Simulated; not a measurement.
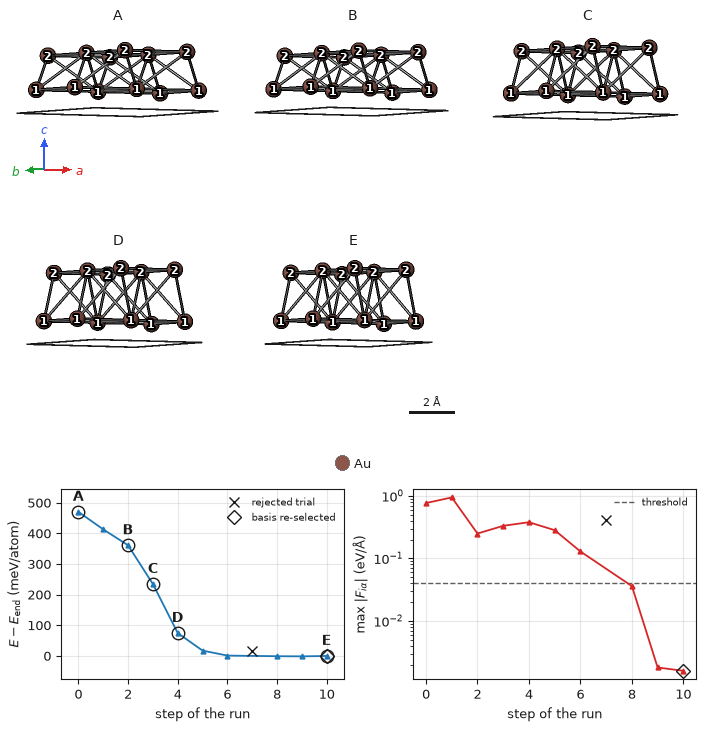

Frames of a relaxation of a free-standing layer of Au (a generated structure, set up in P4/nmm) (coarse preliminary run), marked on the history of the run. Style: ball-and-stick. Shown: the 2 × 2 repeat of the cell, outlined in the plane, without the vacuum, from a free direction.

Computed with an electronic-structure code, DFT PBE, scalar-relativistic, plane waves, PAW. (plane-wave cutoff 420 eV; k-point mesh 6 × 6 × 1; occupations gaussian; smearing width 0.1 eV; no spin polarisation; cell and atoms relaxed; force threshold 0.04 eV/Å; at most 70 steps)

**Describe the path.**

The largest moves relative to the cell and the layer's centre, 0.30 Å, are those of Au1 and Au2. Au1 goes along the normal (−c). In the plane the drawn cell goes a 6.629 → 5.501 Å (−17.0 %), b 6.629 → 5.501 Å (−17.0 %). Among the contacts that change: Au1–Au1 3.315 → 2.751 Å, Au1–Au2 2.870 → 2.986 Å. After 8 accepted moves (10 points after the start) the energy has fallen by 471 meV per atom. The largest force component goes from 0.77 to 0.0016 eV/Å. The line search rejected the trial step at point 7 of the run, counted from 0. The SCF was repeated once at an unchanged geometry on a basis and grid sized afresh for the cell, which shifted the energy by 1.2 meV per atom at most. The program noted that it reset the height of the cell. Energy changes below include the shifts from bases selected anew. From step 0 to 2: Au atoms move most (0.02 Å), energy −109 meV per atom. From step 2 to 3: Au atoms move most (0.20 Å), energy −126 meV per atom. From step 3 to 4: Au atoms move most (0.13 Å), energy −160 meV per atom. From step 4 to 10: energy −74.8 meV per atom.

| step | E − E(0), meV/atom | largest force component, eV/Å | note |
| --- | --- | --- | --- |
| 0 | 0.00 | 0.7661 |  |
| 1 | -57.11 | 0.9434 |  |
| 2 | -109.27 | 0.2494 |  |
| 3 | -235.68 | 0.3314 |  |
| 4 | -395.75 | 0.3786 |  |
| 5 | -452.99 | 0.2823 |  |
| 6 | -469.27 | 0.1288 |  |
| 7 | -453.05 | 0.4172 | rejected |
| 8 | -471.35 | 0.0360 |  |
| 9 | -471.78 | 0.0018 |  |
| 10 | -470.55 | 0.0016 | same geometry, new basis |

Timing: the PBE cell relaxation behind this (2 atoms in its input) took 36 s on one thread of Intel Xeon 6975P-C (Granite Rapids), with a peak memory of 0.53 GiB. Command: `dft run input.yaml --threads 1 --pin off --max-ram 2048MiB --backend cpu --events-out ev --progress --plain --runs-dir out`. The host was shared, and the program was a development build.
